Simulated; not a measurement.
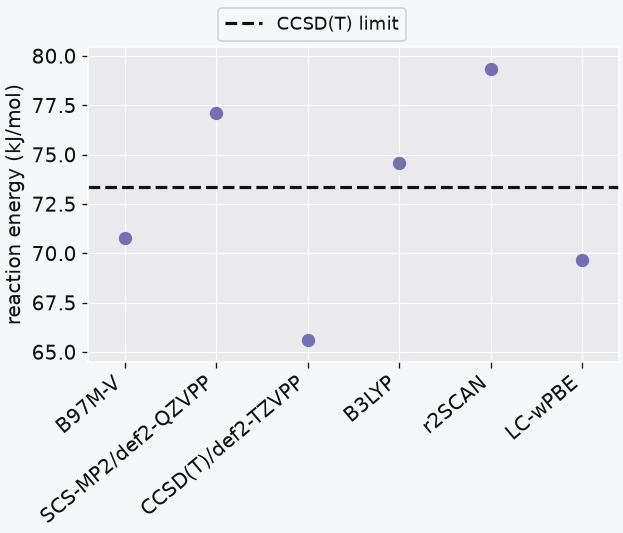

Electronic reaction energy of CH₃FOZn (O[CH2][Zn][F]) + H₂ ([H][H]) → CH₄OZn (O[CH2][ZnH]) + HF (F) (SMILES in brackets) at several levels (functionals in def2-TZVPP unless a basis is named), isolated molecules at PBE0-D4 triple-zeta geometries, minima by their frequencies, no zero-point or thermal terms. The line is frozen-core CCSD(T) at the basis limit (MP2 extrapolated from triple and quadruple zeta, plus CCSD(T) less MP2 in a smaller set). Choice of cores on heavy atoms: Zn/Cu 3s3p. No dispersion term is added to B3LYP, r2SCAN and LC-wPBE. The distance of SCS-MP2/def2-QZVPP and CCSD(T)/def2-TZVPP to the limit includes basis error. The limit lies 7.8 kJ/mol from CCSD(T)/def2-TZVPP, so the line itself is uncertain by a part of that.

> What range do the values span, the line included?

From 65.6 kJ/mol (CCSD(T)/def2-TZVPP) to 79.3 kJ/mol (r2SCAN).

> Give the values.

```tsv
level	kJ/mol	less CCSD(T) limit
B97M-V	70.8	−2.6
SCS-MP2/def2-QZVPP	77.1	3.7
CCSD(T)/def2-TZVPP	65.6	−7.8
B3LYP	74.6	1.2
r2SCAN	79.3	6.0
LC-wPBE	69.7	−3.7
CCSD(T) limit	73.4	0.0
```

Known limits of this run: no scalar relativity up to krypton; one conformer of each flexible molecule.
